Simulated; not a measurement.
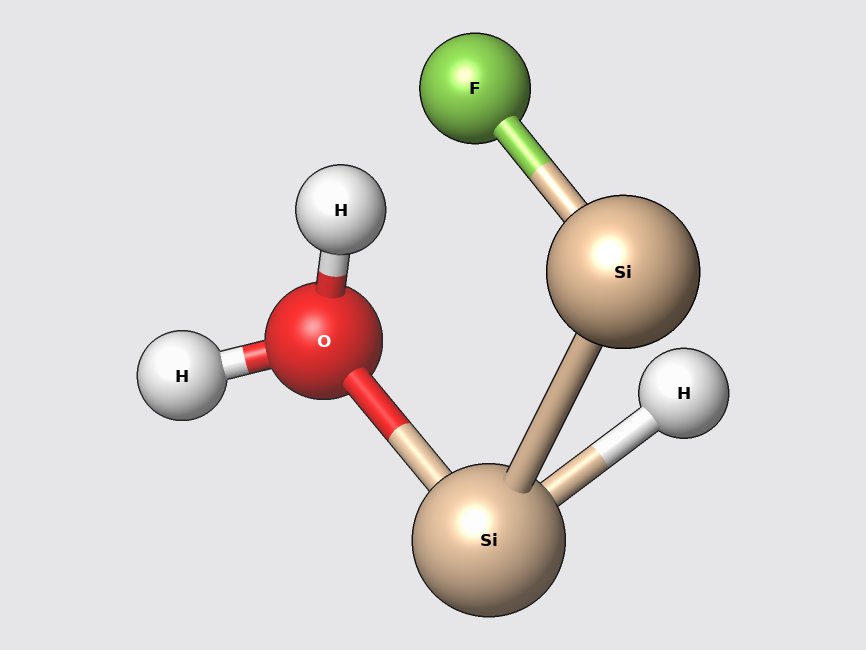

The picture shows a molecular structure as a ball-and-stick model.

The geometry was computed by an optimisation with PBE0-D4/def2-TZVP. No frequency run is at hand to confirm it as a minimum.

What is the molecular formula?

FH₃OSi₂, 7 atoms: 1 fluorine, 3 hydrogen, 1 oxygen and 2 silicon.

How many atoms are distinct by symmetry?

7: 1 F, 1 Si, 1 O, 1 Si, 1 H, 1 H, 1 H.

The PBE0-D4/def2-TZVP run behind this (7 atoms in its input) needed 65 s of wall time on 2 threads of Arm Neoverse V2. The host was shared, so the time is rough. The program was a development build.
